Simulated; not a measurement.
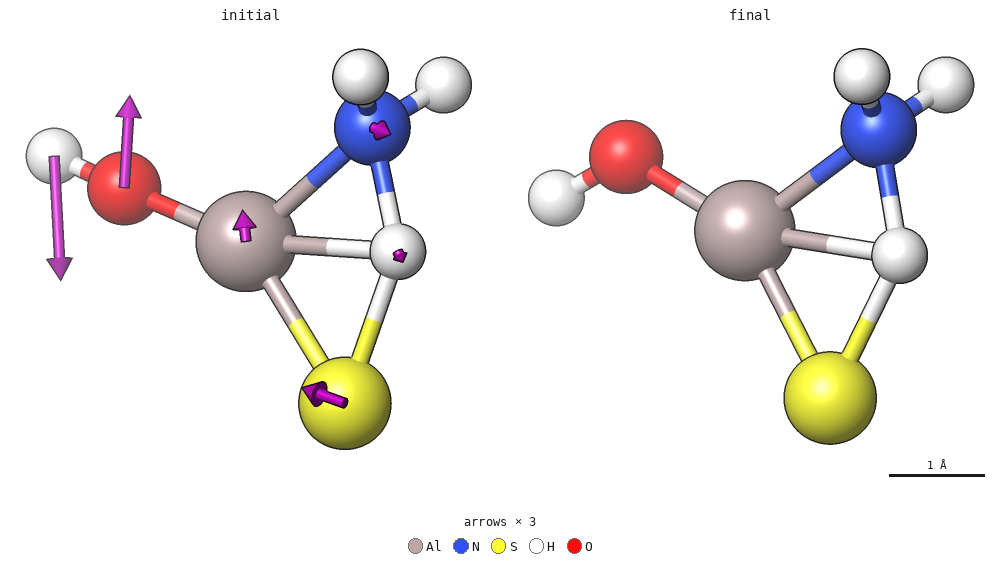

The structure of AlNH4SO before (left) and after (right) a constrained relaxation, at one scale. The purple arrows give the displacements, magnified 3 times.

The picture is a ball-and-stick view, seen at a tilt.

The reaction that was planned forms N2–H4 and breaks Al1–N2, S3–H4 (atoms numbered from 1 in input order).

Computed with RKS PBE0-D4/def2-SVP.

The input:
```yaml
crystal:
  periodic: [false, false, false]
  atoms:
    - {symbol: Al, position_ang: [-0.734000, -0.004800, -0.247800]}
    - {symbol: N, position_ang: [1.117800, -0.155200, 0.336000]}
    - {symbol: S, position_ang: [-0.778000, -2.077000, -0.772900]}
    - {symbol: H, position_ang: [0.615500, -1.331100, -0.123400]}
    - {symbol: O, position_ang: [-1.550600, 1.410900, -0.172200]}
    - {symbol: H, position_ang: [1.416400, -0.226200, 1.303700]}
    - {symbol: H, position_ang: [1.924100, 0.146800, -0.202300]}
    - {symbol: H, position_ang: [-2.011200, 2.236700, -0.121000]}
basis:
  gaussian: {orbitals: def2-SVP}
hamiltonian: {xc: pbe0, dispersion: d4}
relax: {f_tol: 0.04, max_steps: 150, escape_saddle: false, constraints: [{distance: [1, 3]}, {distance: [0, 1]}, {distance: [2, 3]}]}
```

Command:
```bash
dft run in.yaml --threads 4 --pin off --events-out ev --progress --plain --max-ram 9574MiB
```

What changed between the two?

Over 10 geometry steps the energy falls by 16.8 kJ/mol. The largest force component left free by the constraints goes from 1.1 to 0.0062 eV/Å. The atom that moves furthest after the best rigid fit is H8 (0.44 Å). Largest moves by element: H 0.44 Å, O 0.33 Å, S 0.19 Å, Al 0.12 Å, N 0.09 Å. Some distances before and after: Al1–H4 1.896 → 1.955 Å, Al1–O5 1.636 → 1.693 Å, Al1–S3 2.138 → 2.091 Å, O5–H8 0.947 → 0.959 Å. Bond angles that change, for instance: Al1–O5–H8 179.1° → 125.9°, Al1–N2–H6 124.8° → 121.3°, Al1–S3–H4 57.8° → 60.9°.

Cost: the PBE0-D4/def2-SVP run behind this (8 atoms in its input) took 14 s on 4 threads of Arm Neoverse V1. The host was shared with other jobs. The program was a development build.
